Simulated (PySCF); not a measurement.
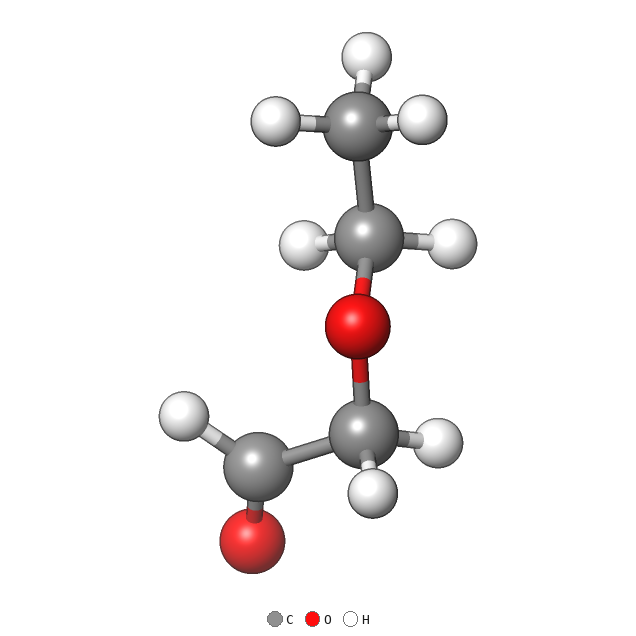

Computed geometry: GFN2-xTB optimisation. No frequency run is at hand to confirm it as a minimum.

Question: Which formula does it have?

Answer: C4H8O2, 14 atoms: 4 carbon, 8 hydrogen and 2 oxygen.

Question: Write the SMILES.

Answer: CCOCC=O

Question: Count the bonded pairs by element.

Answer: 8 C–H, 3 C–O, 2 C–C.

Question: Which point group does it belong to?

Answer: C1.

Question: Describe its rings.

Answer: It has no ring.

More results for the same structure follow; atom numbers are the same in all pictures, views and colours differ.

**NMR shielding**

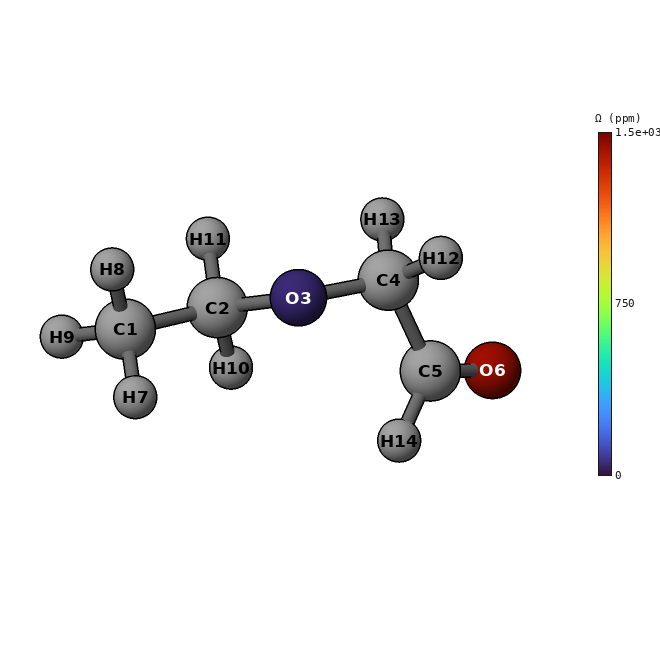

The O atoms are coloured by the span of their shielding tensor. No frequency run is at hand to confirm it as a minimum. Method: GIAO PBE0/pcSseg-1 NMR shielding, non-relativistic, gas phase (PySCF 2.14.0). Principal shieldings σ11 ≤ σ22 ≤ σ33, span Ω = σ33 − σ11, skew κ = 3(σiso − σ22)/Ω.

Question: Which O atom has the most anisotropic shielding?

Answer: O6, with a span of 1438 ppm.

Give the shielding tensors of the O atoms.

```tsv
atom	σ11	σ22	σ33	σiso	Ω	κ
O3	275.8	283.3	323.4	294.2	47.5	0.69
O6	−1063.8	−462.7	374.4	−384.0	1438.2	0.16
```

Shieldings and span in ppm.

**Dipole moment**

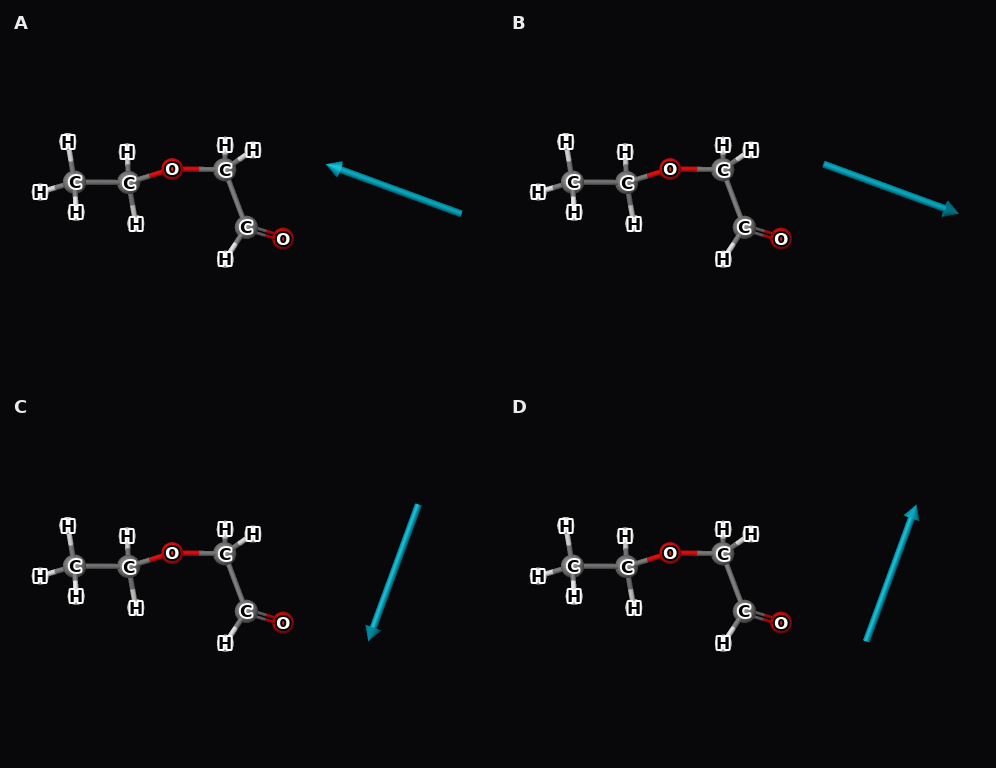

The same molecule four times, each with an arrow. No frequency run is at hand to confirm it as a minimum. Properties computed with PBE0/pcSseg-1, gas phase (PySCF 2.14.0).

Question: Which arrow points along the dipole moment, from the negative to the positive end?

Answer: A. The dipole moment is 2.20 D.

**Excitation**

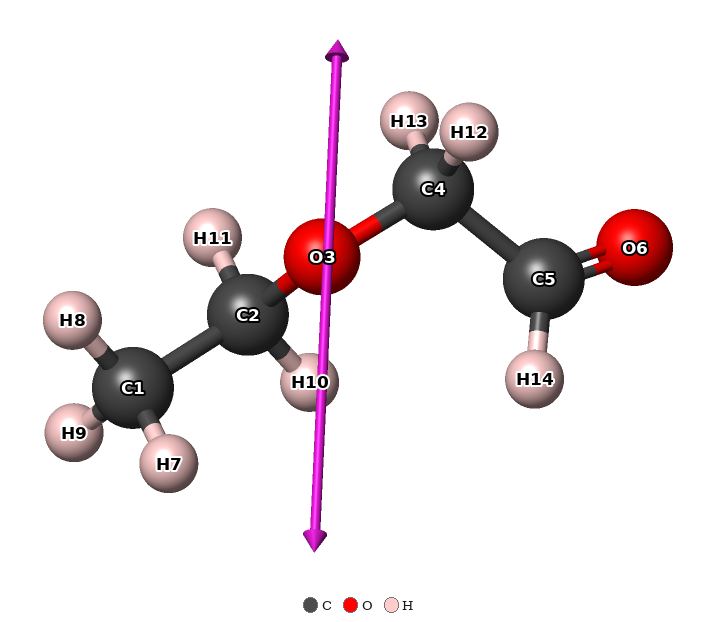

The double arrow shows the direction of the transition dipole to excited singlet state 5 (its length means nothing). No frequency run is at hand to confirm it as a minimum. Properties computed with TDDFT PBE0/def2-SVPD, vertical, gas phase, core orbitals frozen in the response (PySCF 2.14.0).

Question: Where does the transition lie, and how strong is it?

Answer: 7.45 eV (167 nm), oscillator strength 0.060, mainly HOMO → LUMO+2 (weight 0.71); transition dipole 1.45 D.

Wall times with 14 atoms in the input: PBE0/pcSseg-1 NMR shielding, 29 s; TDDFT PBE0/def2-SVPD, 40 s. They ran on one thread of Intel Xeon at 2.7 GHz. Each time covers all that its run computed. The hosts were shared with other jobs.
